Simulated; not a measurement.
# Molecular dynamics, with input and output: Si3H8O

Si3H8O, computed with RKS PBE0/STO-3G.

One setting was made poor on purpose. It belongs to a series of runs on one base structure; here: dynamics from the last frame of an earlier run. Figures and captions count atoms from 1; the log counts them from 0 in places.

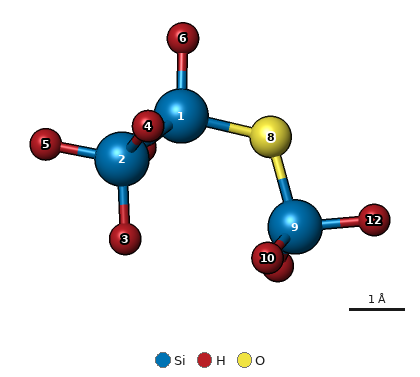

The structure as given in the input (ball-and-stick view, seen at a tilt; atoms are numbered from 1 in the order of the input).

### Results in brief

```tsv
quantity	value
outcome	finished
mean temperature over the second half	457414 K
trajectory	40 steps, 160 fs
ensemble	nve
temperature in the input	1000.0 K
time step	4.0 fs
potential energy (last step)	−25439.0889 eV
mean-field energy (last step)	−25439.0889 eV
largest force (length of the vector) (last step)	6.747 eV/Å
hardware	1 thread of Arm Neoverse V2, 24 GiB of memory available, shared host
wall time	8.4 min
peak memory	0.12 GiB
```

A deliberately poor setting: time step. So short a trajectory is not equilibrated. The integration failed: the conserved energy drifts or the temperature runs away, so the later frames and the averages aren't results; the time step is too long for this system.

### Input
```yaml
crystal:
  periodic: [false, false, false]
  atoms:
    - { symbol: Si, position_ang: [-0.157344, -0.198325, 0.18081] }
    - { symbol: Si, position_ang: [0.07323, 0.008591, 2.476881] }
    - { symbol: H, position_ang: [-1.154628, -0.450942, 3.128358] }
    - { symbol: H, position_ang: [1.274544, -0.633798, 3.000287] }
    - { symbol: H, position_ang: [0.109477, 1.401731, 2.790824] }
    - { symbol: H, position_ang: [0.930302, 0.22761, -0.655622] }
    - { symbol: H, position_ang: [-1.270215, 0.649399, -0.119179] }
    - { symbol: O, position_ang: [-0.425884, -1.755759, -0.415404] }
    - { symbol: Si, position_ang: [-1.749094, -2.640687, 0.207822] }
    - { symbol: H, position_ang: [-1.657705, -2.686272, 1.604661] }
    - { symbol: H, position_ang: [-3.014658, -2.183178, -0.301247] }
    - { symbol: H, position_ang: [-1.494726, -3.942742, -0.381295] }
basis:
  gaussian: { orbitals: STO-3G }
hamiltonian:
  xc: pbe0
md:
  timestep: 4.0
  n_steps: 40
  ensemble: nve
  temperature: 1000.0
  initial_velocities: maxwell_boltzmann
  seed: 664616
```

Launched with:
```bash
dft run input.yaml --threads 1 --pin off --max-ram 2048MiB --backend cpu --events-out ev --progress --plain --runs-dir out
```

### Log
```
Engine: dft, aarch64-unknown-linux-gnu
Functional definition: PBE0
  parameter a = 0.25
  parameter kappa = 0.804
  parameter beta = 0.06672455060314922
  exchange = (1 - a)*pbe_x(kappa = kappa, mu = beta*pi^2/3) + a*exact_x
  correlation = pbe_c(beta = beta)
531 factors; integrals over basis functions are off by at most 9.7e-6 eV
mean field evaluation 1: about -25493.8065 eV, gradient 3.0e1 eV
mean field evaluation 2: about -25491.3626 eV, gradient 4.5e1 eV
mean field evaluation 4: about -25496.8491 eV, gradient 8.6e-1 eV
mean field evaluation 8: about -25496.8258 eV, gradient 4.8e-3 eV
mean field -25496.82576866 eV, -936.9910646289 hartree, gradient 1.5e-5 eV, S^2 0.000000; 0 other end points of the search recorded, 0 dependent functions left out
the calculation of the forces begins
reference -25496.82578654 eV, -936.9910652860 hartree; 29, 29 occupied and 11, 11 virtual orbitals, 531 factors
md step     0: t =     0.00 fs  T =  1000.0 K  F+E_penalty+E_count = -25496.82576866 eV  E_kin = 1.292600 eV  conserved = -25495.53316867 eV  (20 SCF iters)
these checks for a lower state are left out or cut short: starts, cluster_reference, orbital_swaps, neighbouring_geometries, increment
531 factors; integrals over basis functions are off by at most 1.4e-5 eV
mean field evaluation 16: about -25495.6326 eV, gradient 1.7e-1 eV
mean field -25495.63280706 eV, -936.9472240989 hartree, gradient 2.0e-5 eV, S^2 0.000000; 0 other end points of the search recorded, 0 dependent functions left out
[... from here on the field's lines of each further geometry are left out, up to the last ...]
md step     1: t =     4.00 fs  T =  1006.3 K  F+E_penalty+E_count = -25495.63280706 eV  E_kin = 1.300710 eV  conserved = -25494.33209697 eV  (23 SCF iters)
md step     2: t =     8.00 fs  T =   682.0 K  F+E_penalty+E_count = -25491.49503465 eV  E_kin = 0.881550 eV  conserved = -25490.61348509 eV  (30 SCF iters)
md step     3: t =    12.00 fs  T =  1918.2 K  F+E_penalty+E_count = -25493.53257811 eV  E_kin = 2.479489 eV  conserved = -25491.05308953 eV  (27 SCF iters)
md step     4: t =    16.00 fs  T = 17402.0 K  F+E_penalty+E_count = -25485.74204936 eV  E_kin = 22.493819 eV  conserved = -25463.24823045 eV  (27 SCF iters)
md step     5: t =    20.00 fs  T = 94917.5 K  F+E_penalty+E_count = -25469.43610844 eV  E_kin = 122.690415 eV  conserved = -25346.74569324 eV  (45 SCF iters)
md step     6: t =    24.00 fs  T = 144196.4 K  F+E_penalty+E_count = -25467.00445815 eV  E_kin = 186.388231 eV  conserved = -25280.61622764 eV  (77 SCF iters)
md step     7: t =    28.00 fs  T = 150579.7 K  F+E_penalty+E_count = -25463.93394842 eV  E_kin = 194.639361 eV  conserved = -25269.29458771 eV  (46 SCF iters)
md step     8: t =    32.00 fs  T = 189988.3 K  F+E_penalty+E_count = -25465.77098768 eV  E_kin = 245.578873 eV  conserved = -25220.19211452 eV  (67 SCF iters)
md step     9: t =    36.00 fs  T = 212125.3 K  F+E_penalty+E_count = -25458.87742775 eV  E_kin = 274.193183 eV  conserved = -25184.68424462 eV  (186 SCF iters)
md step    10: t =    40.00 fs  T = 339965.3 K  F+E_penalty+E_count = -25454.44827980 eV  E_kin = 439.439164 eV  conserved = -25015.00911596 eV  (133 SCF iters)
md step    11: t =    44.00 fs  T = 421727.4 K  F+E_penalty+E_count = -25453.34652958 eV  E_kin = 545.124785 eV  conserved = -24908.22174446 eV  (167 SCF iters)
md step    12: t =    48.00 fs  T = 437054.3 K  F+E_penalty+E_count = -25451.42286958 eV  E_kin = 564.936410 eV  conserved = -24886.48645959 eV  (270 SCF iters)
md step    13: t =    52.00 fs  T = 437358.5 K  F+E_penalty+E_count = -25453.49675976 eV  E_kin = 565.329585 eV  conserved = -24888.16717451 eV  (177 SCF iters)
md step    14: t =    56.00 fs  T = 437884.7 K  F+E_penalty+E_count = -25454.56650598 eV  E_kin = 566.009733 eV  conserved = -24888.55677337 eV  (227 SCF iters)
md step    15: t =    60.00 fs  T = 437143.2 K  F+E_penalty+E_count = -25453.58113517 eV  E_kin = 565.051350 eV  conserved = -24888.52978500 eV  (197 SCF iters)
md step    16: t =    64.00 fs  T = 436697.5 K  F+E_penalty+E_count = -25450.42812313 eV  E_kin = 564.475195 eV  conserved = -24885.95292812 eV  (150 SCF iters)
md step    17: t =    68.00 fs  T = 441030.2 K  F+E_penalty+E_count = -25447.14376540 eV  E_kin = 570.075630 eV  conserved = -24877.06813515 eV  (243 SCF iters)
md step    18: t =    72.00 fs  T = 443787.9 K  F+E_penalty+E_count = -25443.94103048 eV  E_kin = 573.640278 eV  conserved = -24870.30075260 eV  (245 SCF iters)
md step    19: t =    76.00 fs  T = 460421.6 K  F+E_penalty+E_count = -25442.53804797 eV  E_kin = 595.140906 eV  conserved = -24847.39714156 eV  (287 SCF iters)
md step    20: t =    80.00 fs  T = 459730.0 K  F+E_penalty+E_count = -25441.80831565 eV  E_kin = 594.246967 eV  conserved = -24847.56134904 eV  (330 SCF iters)
md step    21: t =    84.00 fs  T = 459101.1 K  F+E_penalty+E_count = -25440.99511800 eV  E_kin = 593.434092 eV  conserved = -24847.56102577 eV  (445 SCF iters)
md step    22: t =    88.00 fs  T = 458293.5 K  F+E_penalty+E_count = -25439.94484143 eV  E_kin = 592.390119 eV  conserved = -24847.55472266 eV  (476 SCF iters)
md step    23: t =    92.00 fs  T = 457480.2 K  F+E_penalty+E_count = -25438.82054629 eV  E_kin = 591.338840 eV  conserved = -24847.48170598 eV  (3616 SCF iters)
md step    24: t =    96.00 fs  T = 457171.8 K  F+E_penalty+E_count = -25438.45559661 eV  E_kin = 590.940274 eV  conserved = -24847.51532223 eV  (522 SCF iters)
md step    25: t =   100.00 fs  T = 457221.5 K  F+E_penalty+E_count = -25438.52920530 eV  E_kin = 591.004507 eV  conserved = -24847.52469847 eV  (451 SCF iters)
md step    26: t =   104.00 fs  T = 457445.5 K  F+E_penalty+E_count = -25438.81838571 eV  E_kin = 591.294085 eV  conserved = -24847.52430083 eV  (569 SCF iters)
md step    27: t =   108.00 fs  T = 457826.3 K  F+E_penalty+E_count = -25439.35162138 eV  E_kin = 591.786261 eV  conserved = -24847.56536011 eV  (649 SCF iters)
md step    28: t =   112.00 fs  T = 457884.9 K  F+E_penalty+E_count = -25439.53556681 eV  E_kin = 591.862039 eV  conserved = -24847.67352772 eV  (642 SCF iters)
md step    29: t =   116.00 fs  T = 457008.1 K  F+E_penalty+E_count = -25438.24643179 eV  E_kin = 590.728616 eV  conserved = -24847.51781618 eV  (586 SCF iters)
md step    30: t =   120.00 fs  T = 456774.9 K  F+E_penalty+E_count = -25437.94555053 eV  E_kin = 590.427271 eV  conserved = -24847.51827910 eV  (759 SCF iters)
md step    31: t =   124.00 fs  T = 457286.2 K  F+E_penalty+E_count = -25438.73144351 eV  E_kin = 591.088179 eV  conserved = -24847.64326407 eV  (939 SCF iters)
md step    32: t =   128.00 fs  T = 457091.5 K  F+E_penalty+E_count = -25438.39746107 eV  E_kin = 590.836483 eV  conserved = -24847.56097839 eV  (806 SCF iters)
md step    33: t =   132.00 fs  T = 456653.6 K  F+E_penalty+E_count = -25437.79729697 eV  E_kin = 590.270392 eV  conserved = -24847.52690447 eV  (871 SCF iters)
md step    34: t =   136.00 fs  T = 456401.9 K  F+E_penalty+E_count = -25437.46689529 eV  E_kin = 589.945119 eV  conserved = -24847.52177671 eV  (896 SCF iters)
md step    35: t =   140.00 fs  T = 456420.2 K  F+E_penalty+E_count = -25437.49786631 eV  E_kin = 589.968765 eV  conserved = -24847.52910110 eV  (942 SCF iters)
md step    36: t =   144.00 fs  T = 456625.9 K  F+E_penalty+E_count = -25437.77311416 eV  E_kin = 590.234622 eV  conserved = -24847.53849239 eV  (931 SCF iters)
md step    37: t =   148.00 fs  T = 456911.2 K  F+E_penalty+E_count = -25438.14446330 eV  E_kin = 590.603447 eV  conserved = -24847.54101599 eV  (772 SCF iters)
md step    38: t =   152.00 fs  T = 457238.5 K  F+E_penalty+E_count = -25438.57298376 eV  E_kin = 591.026537 eV  conserved = -24847.54644638 eV  (986 SCF iters)
md step    39: t =   156.00 fs  T = 457556.4 K  F+E_penalty+E_count = -25439.01010883 eV  E_kin = 591.437458 eV  conserved = -24847.57265099 eV  (783 SCF iters)
the calculation of the forces begins
reference -25439.08879196 eV, -934.8692698707 hartree; 29, 29 occupied and 11, 11 virtual orbitals, 477 factors
477 factors; integrals over basis functions are off by at most 2.5e-5 eV
mean field evaluation 1440: about -25432.4446 eV, gradient 2.8e1 eV
mean field evaluation 1472: about -25439.0861 eV, gradient 5.6e-2 eV
mean field evaluation 1504: about -25439.0888 eV, gradient 9.8e-4 eV
mean field evaluation 1536: about -25394.2568 eV, gradient 5.1e1 eV
mean field evaluation 1568: about -25439.0882 eV, gradient 6.1e-3 eV
mean field evaluation 1600: about -25439.0882 eV, gradient 8.8e-3 eV
mean field evaluation 1632: about -25438.8080 eV, gradient 4.2e0 eV
mean field evaluation 1664: about -25439.0872 eV, gradient 9.3e-2 eV
mean field evaluation 1696: about -25439.0886 eV, gradient 1.0e-2 eV
mean field evaluation 1728: about -25439.0887 eV, gradient 1.5e-2 eV
mean field -25439.08886480 eV, -934.8692725476 hartree, gradient 1.8e-9 eV, S^2 0.000000; 8 other end points of the search recorded, 0 dependent functions left out
the calculation of the forces begins
reference -25439.08892417 eV, -934.8692747296 hartree; 29, 29 occupied and 11, 11 virtual orbitals, 477 factors
md step    40: t =   160.00 fs  T = 457573.5 K  F+E_penalty+E_count = -25439.08886480 eV  E_kin = 591.459525 eV  conserved = -24847.62933948 eV  (3432 SCF iters)
```

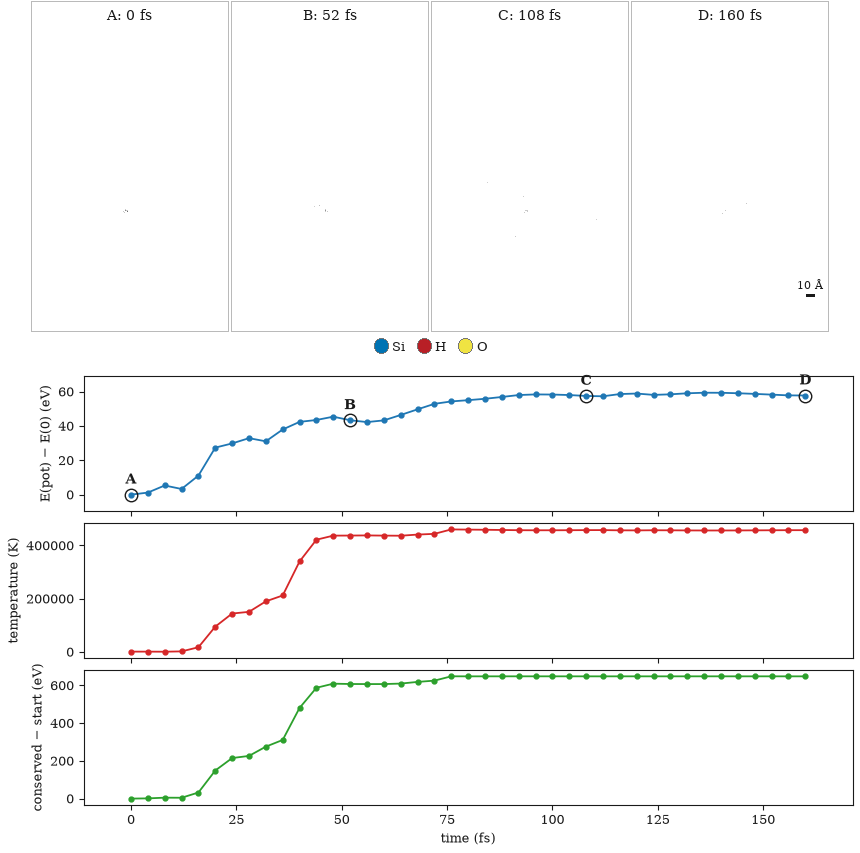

Frames of the molecular dynamics (ball-and-stick, seen at a tilt) above the curves, on which the letters mark them. The trajectory kept here has 41 frames over 160 fs. The temperature starts at 1000 K, ranges from 682 to 460422 K and averages 457414 K over the second half. The potential energy ends 57.737 eV above its first value. The conserved quantity stays within 650 eV. After an unweighted best fit of the last frame on the first, the root-mean-square displacement is 119.62 Å, and H5 has moved furthest (197.80 Å).

```
Total energy: -25439.08892417 eV, -934.8692747296 hartree
Atom 0 at     1.224747    -3.983914     2.206871 Å, force    -1.313005     1.365271     4.494926 eV/Å
Atom 1 at    -3.007407    -5.705764     4.202569 Å, force     0.016583     0.009232     0.000988 eV/Å
Atom 2 at   -21.116833    42.392747   -33.203843 Å, force     0.000057    -0.000128     0.000071 eV/Å
Atom 3 at   174.094221     8.448725    18.801228 Å, force    -0.000019     0.000015     0.000000 eV/Å
Atom 4 at    -3.408176   221.973393    32.104315 Å, force     0.000013    -0.000020    -0.000001 eV/Å
Atom 5 at    38.656178    -3.535113    -0.253021 Å, force    -0.000558    -0.000058     0.000132 eV/Å
Atom 6 at  -171.102491    89.166518   -47.240338 Å, force     0.000167     0.000025     0.000080 eV/Å
Atom 7 at     2.364755    -3.114097     1.229065 Å, force     0.230236     1.392140     1.565005 eV/Å
Atom 8 at     1.883482    -4.402356     0.313190 Å, force     1.066662    -2.766559    -6.060973 eV/Å
Atom 9 at    16.764951   -43.120447    67.869148 Å, force     0.000007     0.000098    -0.000180 eV/Å
Atom 10 at   -87.949829   103.879182    -7.269149 Å, force    -0.000153    -0.000043    -0.000080 eV/Å
Atom 11 at   -50.394858   -91.491396  -155.310006 Å, force     0.000009     0.000026     0.000032 eV/Å
Dipole moment:     3.133805   -16.554044     6.971028 e Å
```

### Trajectory as extended XYZ (Å, eV, eV/Å), 8 of the 41 frames kept, from step=0 to step=40
```
12
Properties=species:S:1:pos:R:3:forces:R:3 step=0 time_fs=0.0 energy=-25496.82577 temperature=1000.0
Si   -0.1573   -0.1983    0.1808    0.0273  -0.0934   0.9436
Si    0.0732    0.0086    2.4769   -0.1953  -0.3995  -0.8403
H    -1.1546   -0.4509    3.1284    0.5987  -0.1484  -0.1421
H     1.2745   -0.6338    3.0003   -0.4700   0.1043   0.0224
H     0.1095    1.4017    2.7908    0.2453   0.4207   0.0783
H     0.9303    0.2276   -0.6556    0.3887   0.3363   0.2055
H    -1.2702    0.6494   -0.1192   -0.4614   0.3688  -0.2409
O    -0.4259   -1.7558   -0.4154   -0.3915  -0.3663   0.0987
Si   -1.7491   -2.6407    0.2078    1.1965  -0.3218  -2.0941
H    -1.6577   -2.6863    1.6047   -0.3292  -0.0990   1.3754
H    -3.0147   -2.1832   -0.3012   -0.3164   0.2344   0.2523
H    -1.4947   -3.9427   -0.3813   -0.2927  -0.0360   0.3412
12
Properties=species:S:1:pos:R:3:forces:R:3 step=6 time_fs=24.0 energy=-25467.00446 temperature=144196.4
Si    0.0408   -0.3983    0.3725    2.8040   2.5268  -3.4775
Si   -0.0100    0.0430    2.4303    1.3727   3.1305   1.7124
H    -0.8655   -0.8611    3.1480   -1.1381  -0.2611   0.1092
H     6.0406    0.2766    3.0475   -0.0077   0.0008  -0.0022
H    -0.3325    2.7649    3.0397    0.2011  -2.8790  -0.6766
H     1.6035    0.5780   -0.5466   -3.8036  -2.6430   2.0331
H   -10.4926    5.1547   -2.6239    0.0053  -0.0017   0.0019
O    -0.2834   -1.9465   -0.3016    1.7322   0.7954   0.3455
Si   -1.7646   -2.5685    0.0967   -5.3905  -2.0051   0.8337
H    -1.8362   -3.3553    1.5173    0.3910   1.7529  -2.2501
H    -3.1072   -1.3710   -0.0305    3.3257  -2.7578   0.3991
H    -2.3166   -5.1751   -1.2379    0.5078   2.3414   0.9715
12
Properties=species:S:1:pos:R:3:forces:R:3 step=11 time_fs=44.0 energy=-25453.34653 temperature=421727.4
Si    0.6581   -0.8076    0.6432    2.3815   0.2849  -5.0766
Si   -0.6846   -0.3916    2.3202   -3.1438   0.6138   3.3037
H    -2.5961   -0.8140    2.3907    3.7687   0.3392  -1.5392
H    30.7586    1.4775    5.3648   -0.0006   0.0000  -0.0001
H    -0.6468   15.2334    4.4636   -0.0070  -0.0035  -0.0033
H     2.0885   -0.2921   -0.6513   -3.0820  -1.1318   3.1829
H   -34.1203   17.5105   -9.1885    0.0004  -0.0002   0.0001
O    -0.0633   -2.1229   -0.1476    1.5244   0.5153   0.8526
Si   -1.4430   -2.9284    0.1913   -5.2865   9.7594 -20.8197
H    -1.3288   -3.4365    1.1265    3.8299 -10.3897  20.0805
H   -12.8364   11.0148   -0.8690    0.0077   0.0018   0.0032
H    -3.4847   -6.3446   -5.8795    0.0074   0.0107   0.0160
12
Properties=species:S:1:pos:R:3:forces:R:3 step=17 time_fs=68.0 energy=-25447.14377 temperature=441030.2
Si    1.1570   -1.2968    1.0427   -0.0616  -1.6349  -1.4522
Si   -1.4384   -1.7635    2.0988   -2.7493  11.4476  11.9794
H    -1.2581   -0.8797    0.7673   -0.6277  -1.3765   0.5514
H    60.4161    2.9192    8.1447   -0.0002   0.0001   0.0000
H    -1.2178   58.0093   10.1831    0.0001  -0.0002   0.0000
H     4.0023   -1.2087    0.5332   -1.4073  -0.0760   0.3822
H   -62.4689   32.3362  -17.0646    0.0011  -0.0001   0.0005
O     0.7625   -2.2032   -0.3358   -1.8849   0.1946   2.8132
Si   -1.0304   -2.8672    0.7739    6.7309  -8.5556 -14.2729
H     2.4194  -11.6662   14.9795   -0.0002   0.0007  -0.0016
H   -28.3714   30.2275   -2.1906   -0.0010   0.0001  -0.0005
H   -13.1918  -23.9631  -36.8007    0.0002   0.0002   0.0005
12
Properties=species:S:1:pos:R:3:forces:R:3 step=23 time_fs=92.0 energy=-25438.82055 temperature=457480.2
Si    1.1961   -1.9781    1.3635   -0.2492   2.5732   7.2930
Si   -2.1305   -2.7140    2.8547    2.1703  -0.4371  -2.5092
H    -6.1398    8.8099   -6.5188    0.0025  -0.0039   0.0029
H    90.0721    4.3616   10.9246   -0.0001   0.0000   0.0000
H    -1.7893  100.7831   15.9018    0.0000  -0.0001   0.0000
H    13.0892   -1.8161    0.3242   -0.0060   0.0002   0.0004
H   -90.8117   47.1613  -24.9381    0.0006   0.0000   0.0003
O     1.6107   -2.2371   -0.0604   -0.7234  -2.2706  -5.3193
Si   -0.2663   -3.4239    0.4486   -1.1941   0.1380   0.5327
H     6.1618  -19.8734   28.7800    0.0000   0.0003  -0.0006
H   -43.9103   49.4413   -3.5139   -0.0005   0.0000  -0.0002
H   -22.8972  -41.5796  -67.7170    0.0000   0.0001   0.0001
12
Properties=species:S:1:pos:R:3:forces:R:3 step=29 time_fs=116.0 energy=-25438.24643 temperature=457008.1
Si    1.2560   -2.5123    2.0093   -0.8464  -1.2948  -1.9417
Si   -2.4936   -3.7759    3.3670    0.4096   0.0847  -0.2012
H   -11.4284   20.6668  -15.9401    0.0005  -0.0009   0.0007
H   119.7274    5.8041   13.7045   -0.0001   0.0000   0.0000
H    -2.3607  143.5563   21.6204    0.0000   0.0000   0.0000
H    22.1229   -2.4229    0.1197   -0.0022   0.0000   0.0002
H  -119.1512   61.9865  -32.8102    0.0003   0.0000   0.0002
O     1.6621   -2.7728    0.2437    8.2772   8.2148   1.4393
Si    0.6183   -3.8082    0.1023   -7.8387  -7.0041   0.7030
H     9.9039  -28.0790   42.5774    0.0000   0.0002  -0.0003
H   -59.4522   68.6549   -4.8386   -0.0003   0.0000  -0.0001
H   -32.6023  -59.1957  -98.6324    0.0000   0.0000   0.0000
12
Properties=species:S:1:pos:R:3:forces:R:3 step=34 time_fs=136.0 energy=-25437.46690 temperature=456401.9
Si    1.2706   -3.0871    2.2636    0.5497  -1.0142  -3.9428
Si   -2.7327   -4.6548    3.7490    0.0396   0.0126  -0.0155
H   -15.8328   30.5432  -23.7880    0.0003  -0.0004   0.0003
H   144.4398    7.0062   16.0212   -0.0001   0.0000   0.0000
H    -2.8368  179.2005   26.3858    0.0000   0.0000   0.0000
H    29.6409   -2.9284   -0.0499   -0.0013   0.0000   0.0001
H  -142.7659   74.3410  -39.3696    0.0002   0.0000   0.0001
O     2.1365   -2.6396    0.8473   -2.5950  -3.3058  -0.2254
Si    1.0817   -4.3349   -0.0572    2.0067   4.3077   4.1835
H    13.0225  -34.9163   54.0740    0.0000   0.0001  -0.0002
H   -72.4052   84.6660   -5.9431   -0.0002   0.0000  -0.0001
H   -40.6898  -73.8756 -124.3950    0.0000   0.0000   0.0000
12
Properties=species:S:1:pos:R:3:forces:R:3 step=40 time_fs=160.0 energy=-25439.08887 temperature=457573.5
Si    1.2247   -3.9839    2.2069   -1.3130   1.3653   4.4949
Si   -3.0074   -5.7058    4.2026    0.0166   0.0092   0.0010
H   -21.1168   42.3927  -33.2038    0.0001  -0.0001   0.0001
H   174.0942    8.4487   18.8012    0.0000   0.0000   0.0000
H    -3.4082  221.9734   32.1043    0.0000   0.0000   0.0000
H    38.6562   -3.5351   -0.2530   -0.0006  -0.0001   0.0001
H  -171.1025   89.1665  -47.2403    0.0002   0.0000   0.0001
O     2.3648   -3.1141    1.2291    0.2302   1.3921   1.5650
Si    1.8835   -4.4024    0.3132    1.0667  -2.7666  -6.0610
H    16.7650  -43.1204   67.8691    0.0000   0.0001  -0.0002
H   -87.9498  103.8792   -7.2691   -0.0002   0.0000  -0.0001
H   -50.3949  -91.4914 -155.3100    0.0000   0.0000   0.0000
```
